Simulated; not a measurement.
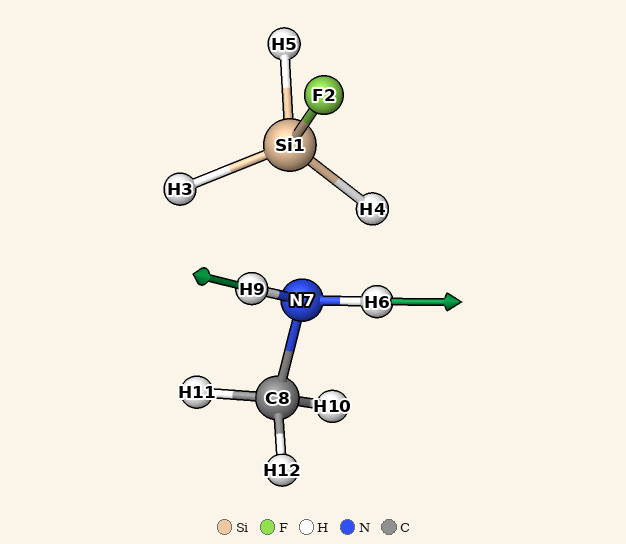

The arrows show one normal mode. Harmonic vibrations computed with RKS PBE0-D4/def2-TZVP at a stationary point of the same level.

Q: Describe the motion.

A: Mostly in-phase stretching of 2 N–H bonds.

Q: At what wavenumber does it lie?

A: 3527 cm⁻¹; it is mode 29 of 30 counted from the lowest.

Run time: the PBE0-D4/def2-TZVP vibrational analysis behind this (12 atoms in its input) took 1.7 min (wall time) on 4 threads of Arm Neoverse V2. The host was shared, so the time is rough. The program was a development build.
